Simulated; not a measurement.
# States layer by layer in O/Cu(100)

The density of states of O/Cu(100), projected onto the atoms of each layer (PBE, 6 × 6 k-points in the plane). Symbols along the top name the layers, the dashed line is the Fermi level. The brightest or darkest 1 % of values share one colour.

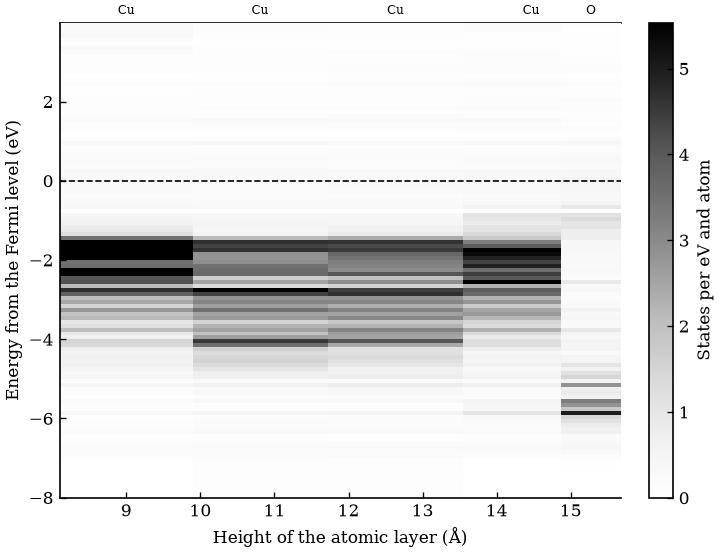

The filled O states in this window gather around −5.5 eV: 48 % of them lie within 0.75 eV of it. Within 1 eV of the Fermi level the O layer at 15.3 Å (one atom a cell, where full layers have four) has the most states, 0.46 per eV and atom, and the Cu layer at 12.6 Å the fewest, 0.24. There is one O atom to 26.1 Å² of surface. O sits on the upper face alone, in hollows; whether it would rather sit elsewhere isn't told here. The lower face is bare.

Unless a measurement is named, the values are calculated.

Run time: 3.8 min on 4 threads of Arm Neoverse V1, shared host (relaxation of atoms and DOS, PBE, Cu16O, 17 atoms, k-mesh 6×6×1, cutoff 420 eV).
